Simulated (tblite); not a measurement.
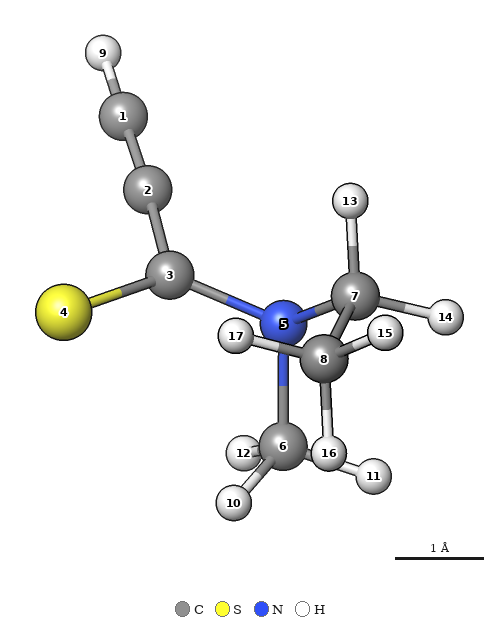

The starting structure (ball-and-stick view, seen at a tilt; atoms are numbered from 1 in the order of the input).

Run report: C6H9NS, saddle-point search

C6H9NS, SMILES C#CC(=S)N(C)CC, computed with GFN2-xTB saddle search (eigenvector following) and harmonic vibrations, gas phase (tblite 0.8.0).

What the program printed:
```
step      E/eV     max force
  0    -639.61073   0.0482
  1    -639.61169   0.0843
  2    -639.61216   0.0203
  3    -639.60994   0.2247
  4    -639.61205   0.0556
  5    -639.61229   0.0093
  6    -639.61234   0.0045
lowest wavenumbers (cm-1): -126.9 97.4 114.0 143.2 181.4 202.4
```

Trajectory as extended XYZ (Å, eV, eV/Å), 7 frames, from step=0 to step=6:
```
17
Properties=species:S:1:pos:R:3:forces:R:3 step=0 energy=-639.61073
C     3.5113   -0.7157   -0.3879   -0.0220   0.0100   0.0050
C     2.4062   -0.4220   -0.0077    0.0040  -0.0450  -0.0130
C     1.1447   -0.0806    0.5054    0.0020  -0.0020   0.0070
S     0.9382   -0.0309    2.1334    0.0140   0.0270   0.0030
N     0.1641    0.2261   -0.4597    0.0100   0.0400   0.0250
C    -0.2176    1.6265   -0.4300   -0.0220  -0.0140   0.0160
C    -0.9446   -0.7184   -0.5287    0.0220  -0.0080  -0.0220
C    -1.9590   -0.6689    0.6138    0.0060   0.0020  -0.0040
H     4.4711   -0.9650   -0.7322    0.0120  -0.0080  -0.0060
H    -0.6657    1.9381    0.5225    0.0110  -0.0130  -0.0010
H    -0.9285    1.8029   -1.2355    0.0010   0.0040  -0.0010
H     0.6734    2.2302   -0.6070   -0.0100  -0.0020  -0.0080
H    -0.5057   -1.7192   -0.5901    0.0050   0.0050   0.0170
H    -1.4482   -0.5179   -1.4797   -0.0170   0.0130   0.0050
H    -2.7463   -1.3960    0.4315    0.0130   0.0010  -0.0130
H    -2.4089    0.3179    0.6893   -0.0210  -0.0120  -0.0120
H    -1.4844   -0.9073    1.5627   -0.0080   0.0020   0.0020
17
Properties=species:S:1:pos:R:3:forces:R:3 step=1 energy=-639.61169
C     3.5220   -0.6938   -0.4107   -0.0160   0.0050   0.0050
C     2.4188   -0.4132   -0.0155    0.0060  -0.0080   0.0000
C     1.1556   -0.0958    0.5105    0.0060  -0.0020   0.0120
S     0.9490   -0.0935    2.1397    0.0060   0.0020  -0.0260
N     0.1695    0.2180   -0.4464    0.0030   0.0040   0.0130
C    -0.2089    1.6182   -0.4154   -0.0040   0.0030   0.0010
C    -0.9406   -0.7243   -0.5153   -0.0040  -0.0030   0.0010
C    -1.9844   -0.6470    0.5996   -0.0110   0.0250   0.0280
H     4.4797   -0.9359   -0.7673   -0.0020   0.0000  -0.0010
H    -0.6355    1.9305    0.5469    0.0040  -0.0050  -0.0070
H    -0.9367    1.7933   -1.2062    0.0050   0.0000   0.0070
H     0.6783    2.2211   -0.6140   -0.0080  -0.0030   0.0010
H    -0.5023   -1.7272   -0.5402   -0.0100   0.0180   0.0060
H    -1.4241   -0.5456   -1.4820    0.0040  -0.0040   0.0170
H    -2.7418   -1.4100    0.4314    0.0250   0.0290   0.0150
H    -2.4714    0.3277    0.6118    0.0340  -0.0770  -0.0050
H    -1.5273   -0.8224    1.5730   -0.0370   0.0140  -0.0670
17
Properties=species:S:1:pos:R:3:forces:R:3 step=2 energy=-639.61216
C     3.5233   -0.6905   -0.4190   -0.0080   0.0010   0.0020
C     2.4216   -0.4136   -0.0172    0.0090  -0.0030  -0.0030
C     1.1596   -0.0988    0.5125    0.0010   0.0000   0.0000
S     0.9544   -0.1021    2.1411    0.0000   0.0000  -0.0010
N     0.1716    0.2164   -0.4418   -0.0010   0.0000  -0.0020
C    -0.2094    1.6156   -0.4083   -0.0010   0.0020   0.0000
C    -0.9368   -0.7278   -0.5116   -0.0050  -0.0040   0.0010
C    -1.9906   -0.6396    0.5927    0.0090   0.0060   0.0050
H     4.4798   -0.9301   -0.7805   -0.0030   0.0000   0.0010
H    -0.6304    1.9261    0.5568    0.0010   0.0000  -0.0020
H    -0.9424    1.7896   -1.1943    0.0030   0.0000   0.0030
H     0.6751    2.2205   -0.6122   -0.0020  -0.0010   0.0010
H    -0.4976   -1.7302   -0.5215   -0.0080   0.0120   0.0000
H    -1.4120   -0.5599   -1.4844    0.0040  -0.0020   0.0130
H    -2.7440   -1.4059    0.4285    0.0010   0.0000   0.0030
H    -2.4799    0.3318    0.5885    0.0080  -0.0180  -0.0050
H    -1.5423   -0.8016    1.5706   -0.0080   0.0070  -0.0170
17
Properties=species:S:1:pos:R:3:forces:R:3 step=3 energy=-639.60994
C     3.5243   -0.6929   -0.4380    0.0140  -0.0030  -0.0040
C     2.4269   -0.4148   -0.0262   -0.0150   0.0040   0.0070
C     1.1674   -0.1049    0.5123   -0.0030   0.0000   0.0090
S     0.9675   -0.1285    2.1418   -0.0010   0.0010  -0.0120
N     0.1754    0.2168   -0.4354    0.0030   0.0010  -0.0030
C    -0.2112    1.6142   -0.3883    0.0020  -0.0130   0.0030
C    -0.9298   -0.7316   -0.5065    0.0000   0.0130   0.0020
C    -2.0015   -0.6236    0.5778   -0.0910   0.0400   0.1010
H     4.4773   -0.9334   -0.8076    0.0030   0.0000  -0.0010
H    -0.6366    1.9119    0.5783   -0.0050   0.0020   0.0100
H    -0.9417    1.7937   -1.1744   -0.0110   0.0000  -0.0120
H     0.6708    2.2249   -0.5825    0.0150   0.0070  -0.0030
H    -0.4880   -1.7323   -0.4890   -0.0020   0.0040   0.0010
H    -1.3895   -0.5850   -1.4901    0.0040  -0.0020   0.0060
H    -2.7181   -1.4371    0.4483    0.0850   0.1350   0.0470
H    -2.5364    0.3280    0.5061    0.1020  -0.1980   0.0300
H    -1.5569   -0.7053    1.5734   -0.0990   0.0080  -0.1810
17
Properties=species:S:1:pos:R:3:forces:R:3 step=4 energy=-639.61205
C     3.5233   -0.6913   -0.4313   -0.0070   0.0010   0.0030
C     2.4246   -0.4153   -0.0207    0.0090  -0.0030  -0.0040
C     1.1647   -0.1007    0.5141    0.0000   0.0000  -0.0050
S     0.9618   -0.1086    2.1427   -0.0010   0.0020   0.0080
N     0.1748    0.2162   -0.4377   -0.0020   0.0000  -0.0030
C    -0.2126    1.6135   -0.3965    0.0000   0.0010   0.0000
C    -0.9302   -0.7323   -0.5079   -0.0040  -0.0070  -0.0030
C    -1.9965   -0.6296    0.5827    0.0350  -0.0120  -0.0260
H     4.4773   -0.9304   -0.7996   -0.0020   0.0000   0.0020
H    -0.6346    1.9168    0.5703    0.0010   0.0010   0.0000
H    -0.9465    1.7881   -1.1812    0.0010   0.0010   0.0000
H     0.6690    2.2235   -0.5974    0.0010   0.0000   0.0000
H    -0.4885   -1.7335   -0.4969   -0.0070   0.0090  -0.0040
H    -1.3941   -0.5810   -1.4888    0.0010   0.0020   0.0100
H    -2.7408   -1.4050    0.4299   -0.0270  -0.0410  -0.0140
H    -2.4940    0.3346    0.5516   -0.0230   0.0500  -0.0080
H    -1.5577   -0.7649    1.5667    0.0260  -0.0040   0.0460
17
Properties=species:S:1:pos:R:3:forces:R:3 step=5 energy=-639.61229
C     3.5234   -0.6908   -0.4219    0.0010   0.0000  -0.0010
C     2.4225   -0.4132   -0.0186   -0.0020   0.0000   0.0010
C     1.1607   -0.0996    0.5124    0.0000   0.0000   0.0010
S     0.9560   -0.1069    2.1411    0.0000  -0.0010  -0.0030
N     0.1722    0.2165   -0.4410    0.0000   0.0000   0.0010
C    -0.2095    1.6155   -0.4053    0.0000   0.0000   0.0000
C    -0.9359   -0.7282   -0.5106    0.0010   0.0020   0.0010
C    -1.9920   -0.6374    0.5905   -0.0040   0.0020   0.0060
H     4.4791   -0.9310   -0.7846    0.0000   0.0000   0.0000
H    -0.6319    1.9239    0.5597    0.0000   0.0000   0.0000
H    -0.9415    1.7906   -1.1919    0.0000   0.0000   0.0000
H     0.6748    2.2213   -0.6070    0.0010   0.0000   0.0000
H    -0.4966   -1.7301   -0.5166    0.0010  -0.0020   0.0000
H    -1.4089   -0.5635   -1.4844   -0.0010   0.0010  -0.0030
H    -2.7393   -1.4111    0.4327    0.0040   0.0040   0.0030
H    -2.4886    0.3299    0.5752    0.0020  -0.0090  -0.0010
H    -1.5445   -0.7859    1.5704   -0.0040   0.0030  -0.0060
17
Properties=species:S:1:pos:R:3:forces:R:3 step=6 energy=-639.61234
C     3.5234   -0.6916   -0.4251    0.0000   0.0000   0.0000
C     2.4232   -0.4137   -0.0202    0.0000   0.0000   0.0000
C     1.1619   -0.1007    0.5122    0.0000   0.0000   0.0000
S     0.9580   -0.1117    2.1410    0.0000   0.0000   0.0000
N     0.1728    0.2168   -0.4401    0.0000   0.0000   0.0000
C    -0.2098    1.6155   -0.4019    0.0000   0.0000   0.0000
C    -0.9347   -0.7286   -0.5100    0.0000   0.0000   0.0000
C    -1.9937   -0.6347    0.5881   -0.0010   0.0000   0.0020
H     4.4786   -0.9321   -0.7891    0.0000   0.0000   0.0000
H    -0.6343    1.9212    0.5631    0.0000   0.0000   0.0000
H    -0.9405    1.7919   -1.1894    0.0000   0.0000   0.0000
H     0.6744    2.2224   -0.6005    0.0000   0.0000   0.0000
H    -0.4948   -1.7303   -0.5116    0.0000   0.0000   0.0000
H    -1.4053   -0.5674   -1.4858    0.0000   0.0000   0.0000
H    -2.7335   -1.4170    0.4383    0.0020   0.0020   0.0010
H    -2.4991    0.3276    0.5607    0.0020  -0.0040   0.0000
H    -1.5465   -0.7677    1.5704   -0.0020   0.0010  -0.0030
```

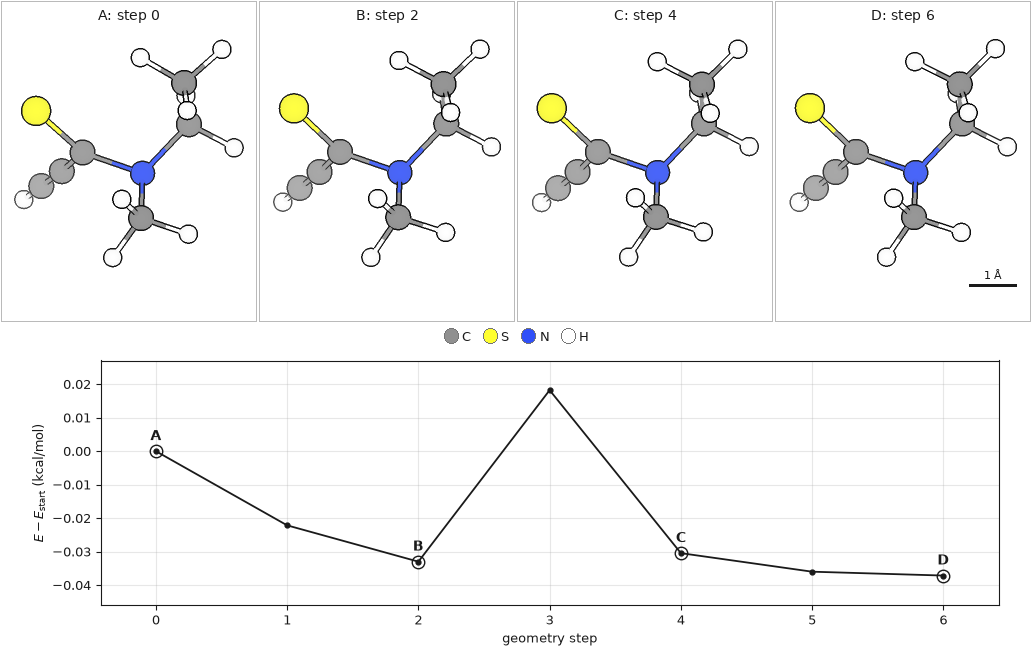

Frames of the saddle-point search (ball-and-stick view, seen at a tilt) above the curves, on which the letters mark them (steps are counted from 0).

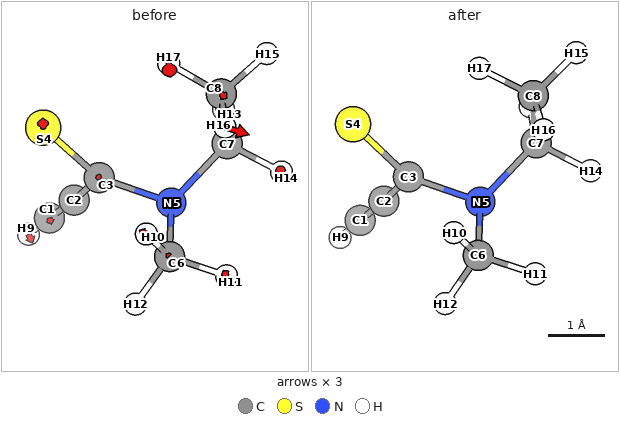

Before (left) and after (right) the saddle-point search, at one scale (ball-and-stick view, seen at a tilt). The red arrows give the displacements, magnified 3 times. The energy falls by 0.04 kcal/mol in 6 geometry steps. Largest force component: 0.045 eV/Å at the start, 0.004 eV/Å at the end. The largest moves after the best rigid fit, 0.16 Å, are those of H16 and H17. Largest moves by element: H 0.16 Å, S 0.08 Å, C 0.06 Å, N 0.02 Å. (Atoms are counted from 1 in the order of the input.)

This output came from the following input.

Input file:
```
{"job": {"xc": "GFN2-xTB", "basis": "xTB", "kind": "saddle"}, "charge": 0, "multiplicity": 1}
C      3.511282    -0.715651    -0.387870
C      2.406183    -0.422045    -0.007729
C      1.144674    -0.080568     0.505387
S      0.938164    -0.030877     2.133389
N      0.164072     0.226085    -0.459721
C     -0.217610     1.626462    -0.430017
C     -0.944626    -0.718413    -0.528727
C     -1.958956    -0.668887     0.613778
H      4.471062    -0.964961    -0.732158
H     -0.665659     1.938107     0.522549
H     -0.928458     1.802932    -1.235534
H      0.673352     2.230245    -0.606955
H     -0.505697    -1.719173    -0.590142
H     -1.448230    -0.517949    -1.479720
H     -2.746266    -1.395963     0.431461
H     -2.408925     0.317937     0.689301
H     -1.484362    -0.907281     1.562707
```

The first line tells a small driver script what to run in tblite; the rest is the geometry in Å.

Command:
```bash
OMP_NUM_THREADS=1 python <driver script> task.json out
```

Summary:

- outcome: converged
- total energy: −639.6123 eV
- point group: C1
- hardware: 1 CPU thread, shared host
- wall time: 2.2 s
- peak memory: 0.2 GiB

Hardware used: one thread of AMD EPYC 9R45. The machine was shared with other jobs.
